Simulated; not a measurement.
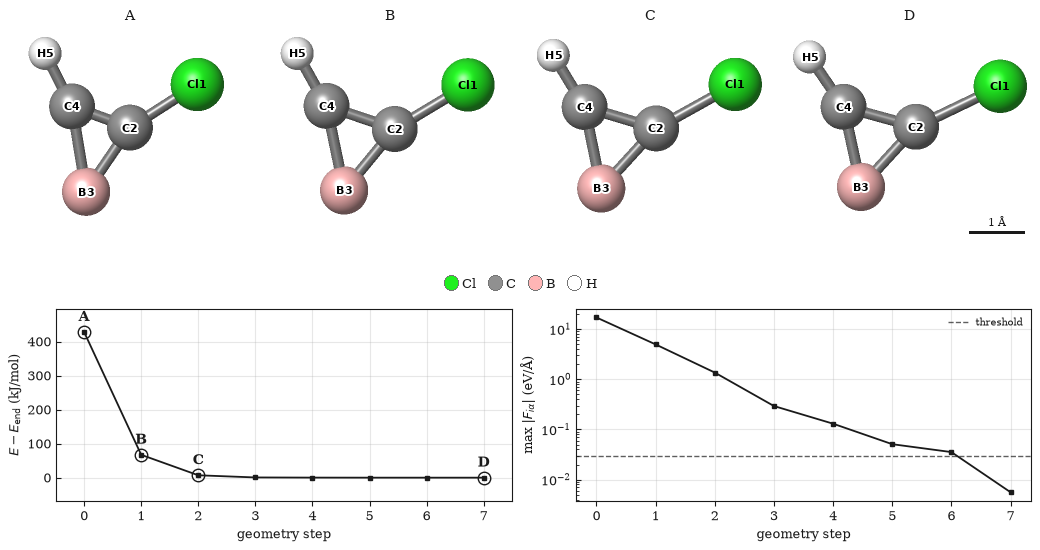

Frames of a relaxation of C2HBCl (multiplicity 2), marked on the history of the run. The picture is a ball-and-stick view, seen face on.



All numbers below come from an electronic-structure code, UKS PBE-D4/def2-SVP. Set-up: force threshold 0.03 eV/Å; at most 250 steps.

> What happens along the run?

The atom that moves furthest after the best rigid fit is Cl1 (0.42 Å). By element the largest moves are Cl 0.42 Å, H 0.29 Å, C 0.15 Å, B 0.13 Å. Among the contacts that change: Cl1–C4 2.317 → 2.879 Å, C2–C4 1.121 → 1.369 Å, Cl1–C2 1.459 → 1.703 Å, B3–C4 1.574 → 1.493 Å. Bond angles that change, for instance: B3–C2–C4 75.7° → 62.9°, Cl1–C2–C4 127.3° → 139.0°, C2–B3–C4 43.6° → 54.7°. Over 7 geometry steps the energy falls by 428.0 kJ/mol. The largest force component goes from 17 to 0.0056 eV/Å. The run took 13 s on 2 threads of Arm Neoverse V1, with other jobs on the host. From step 0 to 1: Cl1 moves most (0.19 Å), energy −360.8 kJ/mol. From step 1 to 2: Cl1 moves most (0.13 Å), energy −60.1 kJ/mol. From step 2 to 7: Cl1 moves most (0.10 Å), energy −7.04 kJ/mol.

```tsv
step	E − E(0), kJ/mol	largest force component, eV/Å
0	0.00	17.0502
1	-360.79	4.9524
2	-420.94	1.3609
3	-427.33	0.2930
4	-427.80	0.1302
5	-427.96	0.0508
6	-427.98	0.0354
7	-427.98	0.0056
```
